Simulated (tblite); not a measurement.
**Run report: C$_{5}$H$_{10}$OSi, geometry relaxation (part 1 of 2)**

C$_{5}$H$_{10}$OSi, computed with GFN2-xTB geometry optimisation, gas phase (tblite 0.8.0).

It belongs to a series of runs on one base structure; here: constitutional isomer.

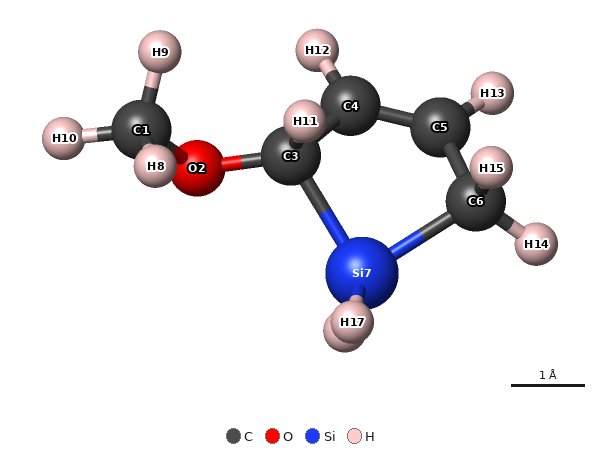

Figure 1. The structure as given in the input (ball-and-stick view, seen at a tilt; atoms are numbered from 1 in the order of the input). Bond lengths as drawn: C–C 1.28 to 1.48 Å, C–H 1.09 to 1.13 Å, C–O 1.35 to 1.41 Å, C–Si 1.87 to 1.91 Å and H–Si 1.44 to 1.45 Å.

## Summary

| quantity | value |
| --- | --- |
| outcome | converged |
| total energy | −586.4478 eV |
| hardware | 1 CPU thread, shared host |
| wall time | 0.82 s |
| peak memory | 0.18 GiB |

## Input file
```
{"job": {"kind": "relax", "xc": "GFN2-xTB", "basis": "xTB"}, "charge": 0, "multiplicity": 1}
C      2.649400     0.061600    -0.319900
O      1.476000    -0.589900    -0.745000
C      0.451700    -0.107000    -0.011900
C     -0.376100    -1.106100     0.684700
C     -1.605700    -0.811500     0.887000
C     -2.092800     0.489000     0.383400
Si    -0.937400     0.647700    -1.082500
H      2.604400     1.165400    -0.464600
H      2.799000    -0.109000     0.776500
H      3.515100    -0.325000    -0.897100
H      0.712100     0.680000     0.718000
H      0.079800    -2.073900     1.032100
H     -2.323500    -1.501500     1.415500
H     -3.146300     0.490200     0.087900
H     -1.847700     1.296600     1.118400
H     -1.316100    -0.224200    -2.159300
H     -0.648700     2.029700    -1.433200
```

The first line tells a small driver script what to run in tblite; the rest is the geometry in Å.

Run as:
```bash
OMP_NUM_THREADS=1 python <driver script> task.json out
```

## The program's output
```
step      E/eV     max force
  0    -585.68768    4.174
  1    -585.92029    3.622
  2    -586.05142    0.513
  3    -586.08527    0.557
  4    -586.12839    0.698
  5    -586.15277    0.469
  6    -586.16871    0.264
  7    -586.17916    0.234
  8    -586.18948    0.329
  9    -586.19968    0.281
 10    -586.20803    0.257
 11    -586.21301    0.160
 12    -586.21606    0.141
 13    -586.21896    0.124
 14    -586.22209    0.135
 15    -586.22561    0.134
 16    -586.22958    0.184
 17    -586.23355    0.191
 18    -586.23703    0.146
 19    -586.23998    0.144
 20    -586.24292    0.137
 21    -586.24674    0.193
 22    -586.25182    0.213
 23    -586.25767    0.182
 24    -586.26391    0.208
 25    -586.27121    0.241
 26    -586.27962    0.238
 27    -586.28824    0.233
 28    -586.29690    0.236
 29    -586.30603    0.255
 30    -586.31615    0.295
 31    -586.32616    0.224
 32    -586.33260    0.219
 33    -586.33237    0.294
 34    -586.33852    0.159
 35    -586.34110    0.160
 36    -586.34836    0.204
 37    -586.35336    0.191
 38    -586.35941    0.149
 39    -586.36299    0.121
 40    -586.36492    0.102
 41    -586.36629    0.155
 42    -586.36831    0.108
 43    -586.37143    0.095
 44    -586.37298    0.103
 45    -586.37450    0.089
 46    -586.37581    0.064
 47    -586.37679    0.057
 48    -586.37744    0.054
 49    -586.37811    0.070
 50    -586.37910    0.082
 51    -586.38040    0.076
 52    -586.38171    0.081
 53    -586.38269    0.069
 54    -586.38344    0.061
 55    -586.38417    0.070
 56    -586.38475    0.080
 57    -586.38545    0.076
 58    -586.38600    0.066
 59    -586.38643    0.038
 60    -586.38672    0.041
 61    -586.38713    0.042
 62    -586.38751    0.035
 63    -586.38789    0.040
 64    -586.38821    0.039
 65    -586.38848    0.045
 66    -586.38883    0.052
 67    -586.38942    0.058
 68    -586.39006    0.049
 69    -586.39066    0.043
 70    -586.39119    0.047
 71    -586.39180    0.049
 72    -586.39258    0.056
 73    -586.39285    0.127
 74    -586.39376    0.076
 75    -586.39415    0.055
 76    -586.39455    0.037
 77    -586.39496    0.045
 78    -586.39565    0.057
 79    -586.39646    0.078
 80    -586.39742    0.070
 81    -586.39764    0.121
 82    -586.39926    0.088
 83    -586.40028    0.081
 84    -586.40286    0.119
 85    -586.40409    0.148
 86    -586.40527    0.125
 87    -586.40839    0.139
 88    -586.41045    0.116
 89    -586.41357    0.139
 90    -586.41554    0.116
 91    -586.41777    0.101
 92    -586.41949    0.106
 93    -586.42104    0.102
 94    -586.42245    0.083
 95    -586.42352    0.063
 96    -586.42433    0.065
 97    -586.42499    0.072
 98    -586.42593    0.093
 99    -586.42699    0.083
100    -586.42812    0.111
101    -586.42920    0.104
102    -586.43036    0.081
103    -586.43160    0.090
104    -586.43281    0.081
105    -586.43385    0.088
106    -586.43461    0.105
107    -586.43518    0.047
108    -586.43577    0.047
109    -586.43654    0.054
110    -586.43722    0.056
111    -586.43782    0.060
112    -586.43846    0.077
113    -586.43917    0.063
114    -586.43971    0.099
115    -586.44006    0.103
116    -586.44057    0.051
117    -586.44082    0.043
118    -586.44121    0.043
119    -586.44154    0.049
120    -586.44201    0.060
121    -586.44247    0.063
122    -586.44306    0.055
123    -586.44359    0.054
124    -586.44396    0.058
125    -586.44420    0.026
126    -586.44438    0.026
127    -586.44460    0.027
128    -586.44479    0.035
129    -586.44506    0.037
130    -586.44538    0.039
131    -586.44577    0.042
132    -586.44609    0.038
133    -586.44631    0.033
134    -586.44648    0.030
135    -586.44663    0.025
136    -586.44675    0.027
137    -586.44684    0.023
138    -586.44691    0.021
139    -586.44699    0.020
140    -586.44708    0.021
141    -586.44717    0.023
142    -586.44726    0.018
143    -586.44734    0.019
144    -586.44741    0.022
145    -586.44750    0.021
146    -586.44760    0.017
147    -586.44769    0.017
148    -586.44774    0.014
149    -586.44777    0.012
150    -586.44780    0.009
```

## Trajectory as extended XYZ (Å, eV, eV/Å), 13 of the 151 frames kept, from step=0 to step=150
```
17
Properties=species:S:1:pos:R:3:forces:R:3 step=0 energy=-585.68768
C     2.6494    0.0616   -0.3199    0.9330  -0.1450   0.0280
O     1.4760   -0.5899   -0.7450    2.6750  -0.0930  -0.4200
C     0.4517   -0.1070   -0.0119   -2.4520   1.2180   0.2760
C    -0.3761   -1.1061    0.6847    2.9160  -2.6440   0.7620
C    -1.6057   -0.8115    0.8870   -3.7690  -0.8760   1.5650
C    -2.0928    0.4890    0.3834   -0.3840   0.8570   0.0550
Si   -0.9374    0.6477   -1.0825    0.2870   0.9310  -0.4620
H     2.6044    1.1654   -0.4646   -0.1210  -0.4910  -0.1110
H     2.7990   -0.1090    0.7765    0.1540  -0.0190  -0.6570
H     3.5151   -0.3250   -0.8971   -0.5140   0.1010   0.3670
H     0.7121    0.6800    0.7180    0.4030  -0.2360  -0.0300
H     0.0798   -2.0739    1.0321   -0.3580   1.0470  -0.4040
H    -2.3235   -1.5015    1.4155    0.7940   0.7820  -0.5030
H    -3.1463    0.4902    0.0879    0.1320   0.1130   0.5750
H    -1.8477    1.2966    1.1184   -0.6440  -0.5200  -0.4320
H    -1.3161   -0.2242   -2.1593   -0.0530  -0.2150  -0.3900
H    -0.6487    2.0297   -1.4332    0.0020   0.1900  -0.2190
17
Properties=species:S:1:pos:R:3:forces:R:3 step=12 energy=-586.21606
C     2.7322    0.0555   -0.3071    0.0290  -0.0210  -0.0280
O     1.5599   -0.6057   -0.6927   -0.0080   0.0130   0.0280
C     0.4046   -0.1028   -0.0303   -0.0330   0.0690   0.0820
C    -0.3967   -1.1434    0.7020    0.1170   0.0110   0.0510
C    -1.6697   -0.8439    0.9140   -0.0310   0.0050   0.0590
C    -2.1571    0.4698    0.3701    0.0210   0.0290  -0.0320
Si   -0.9627    0.7178   -1.1060    0.0050  -0.0150  -0.0100
H     2.6659    1.1335   -0.4916   -0.0170   0.0740  -0.0650
H     2.9505   -0.0953    0.7560    0.0140  -0.0450   0.0830
H     3.5501   -0.3500   -0.8954    0.0270  -0.1030  -0.0930
H     0.7339    0.6318    0.7213   -0.0010   0.0130   0.0210
H     0.1002   -2.0383    1.0401   -0.0570  -0.0210   0.0110
H    -2.3509   -1.4730    1.4647    0.0180  -0.0440   0.0150
H    -3.2297    0.4645    0.1804    0.0730  -0.0370  -0.0890
H    -1.9708    1.2547    1.1108   -0.0930  -0.0120   0.0050
H    -1.2986   -0.1513   -2.2279   -0.0250   0.0210  -0.0720
H    -0.6682    2.0882   -1.5183   -0.0360   0.0650   0.0360
17
Properties=species:S:1:pos:R:3:forces:R:3 step=25 energy=-586.27121
C     2.7746   -0.0020   -0.3584    0.0140   0.0190   0.0140
O     1.5399   -0.6141   -0.6241    0.1070   0.0090  -0.0780
C     0.4144   -0.0533    0.0506    0.2160   0.0220  -0.1040
C    -0.3786   -1.0911    0.7996   -0.0530   0.1340  -0.0730
C    -1.6711   -0.8361    0.9568    0.0700  -0.0020  -0.0450
C    -2.2119    0.4187    0.3225   -0.0420  -0.0780   0.0380
Si   -0.9379    0.7762   -1.0454    0.0260   0.0200  -0.0490
H     2.7743    1.0722   -0.6053   -0.0830  -0.1480  -0.0450
H     3.0777   -0.1035    0.6967   -0.1140  -0.0500  -0.0960
H     3.5097   -0.5122   -0.9864   -0.0940   0.0640   0.0660
H     0.7832    0.6930    0.7658    0.0140   0.0160   0.1520
H     0.1341   -1.9806    1.1376   -0.0920   0.1250   0.0920
H    -2.3357   -1.4904    1.5002   -0.0210   0.0190   0.0030
H    -3.2291    0.2821   -0.0380   -0.0670  -0.0680   0.0660
H    -2.2417    1.2399    1.0419   -0.0410  -0.0620   0.0860
H    -1.2473    0.0234   -2.2526    0.0700  -0.0970  -0.1000
H    -0.7618    2.1896   -1.3713    0.0890   0.0780   0.0710
17
Properties=species:S:1:pos:R:3:forces:R:3 step=38 energy=-586.35941
C     2.7526   -0.1174   -0.4956   -0.0370  -0.0320  -0.0060
O     1.4485   -0.6063   -0.6405   -0.0200   0.0430   0.0830
C     0.4554    0.0654    0.1460   -0.0530  -0.0150   0.0880
C    -0.3444   -0.9195    0.9580   -0.0020  -0.1320  -0.0700
C    -1.6633   -0.8159    0.9710   -0.0550   0.0630   0.0640
C    -2.3194    0.2918    0.1992   -0.0080   0.0630  -0.0380
Si   -0.9036    0.9220   -0.9141    0.0560  -0.0530  -0.1060
H     2.8440    0.9205   -0.8479   -0.0320  -0.0600   0.0010
H     3.0991   -0.1642    0.5465   -0.0550  -0.0010  -0.0230
H     3.3850   -0.7637   -1.1039    0.0100   0.0450  -0.0210
H     0.9594    0.7585    0.8344   -0.0150  -0.0130  -0.0160
H     0.1772   -1.7162    1.4679    0.0610   0.0640   0.0250
H    -2.2879   -1.4912    1.5383   -0.0050   0.0010   0.0130
H    -3.1844   -0.0756   -0.3571    0.0460  -0.0550   0.0440
H    -2.7098    1.0569    0.8793    0.1000  -0.0890  -0.0280
H    -0.9459    0.2905   -2.2345    0.0210   0.0990   0.0160
H    -0.7694    2.3765   -0.9569   -0.0120   0.0740  -0.0270
17
Properties=species:S:1:pos:R:3:forces:R:3 step=50 energy=-586.37910
C     2.7108   -0.1669   -0.5459    0.0060   0.0050   0.0170
O     1.3911   -0.6184   -0.6228    0.0120  -0.0440   0.0100
C     0.4526    0.0946    0.1937    0.0170   0.0090  -0.0140
C    -0.3332   -0.8732    1.0336   -0.0120  -0.0300  -0.0660
C    -1.6528   -0.8140    0.9908   -0.0400   0.0310   0.0640
C    -2.3180    0.2281    0.1378    0.0350  -0.0140  -0.0100
Si   -0.8820    0.9750   -0.8774    0.0360   0.0240   0.0280
H     2.8174    0.8553   -0.9332   -0.0220   0.0030  -0.0210
H     3.0860   -0.1879    0.4848    0.0230  -0.0080   0.0290
H     3.3071   -0.8467   -1.1542   -0.0110   0.0240  -0.0140
H     0.9984    0.7709    0.8630    0.0400   0.0370  -0.0180
H     0.2146   -1.6034    1.6122   -0.0370   0.0240  -0.0030
H    -2.2788   -1.4756    1.5718   -0.0250  -0.0190   0.0130
H    -3.1039   -0.2279   -0.4668    0.0130   0.0200   0.0100
H    -2.8111    0.9651    0.7780    0.0180  -0.0350  -0.0430
H    -0.8040    0.4975   -2.2547   -0.0240  -0.0120  -0.0150
H    -0.8014    2.4396   -0.8208   -0.0270  -0.0160   0.0350
17
Properties=species:S:1:pos:R:3:forces:R:3 step=62 energy=-586.38751
C     2.6838   -0.2178   -0.5938   -0.0030   0.0140  -0.0110
O     1.3631   -0.6729   -0.5743   -0.0030   0.0310   0.0070
C     0.4703    0.1129    0.2298    0.0050   0.0000   0.0180
C    -0.3331   -0.8100    1.1042    0.0060  -0.0110   0.0000
C    -1.6510   -0.7939    1.0112    0.0040   0.0100   0.0050
C    -2.3087    0.1666    0.0661    0.0000   0.0240   0.0150
Si   -0.8559    1.0232   -0.8287    0.0150   0.0180   0.0200
H     2.7610    0.7913   -1.0201   -0.0180   0.0110  -0.0030
H     3.1217   -0.2065    0.4140    0.0110  -0.0050  -0.0280
H     3.2421   -0.9117   -1.2213    0.0010  -0.0050   0.0120
H     1.0647    0.7871    0.8608   -0.0140  -0.0280   0.0160
H     0.2036   -1.4871    1.7513    0.0120  -0.0100   0.0110
H    -2.2789   -1.4435    1.6051   -0.0100   0.0100   0.0010
H    -2.9912   -0.3692   -0.5947    0.0010   0.0040  -0.0170
H    -2.9217    0.8721    0.6319   -0.0170  -0.0170  -0.0230
H    -0.7081    0.6952   -2.2425   -0.0130  -0.0200  -0.0190
H    -0.8687    2.4762   -0.6090    0.0250  -0.0240  -0.0040
```

Hardware: one thread of Arm Neoverse V2. The machine was shared with other jobs.
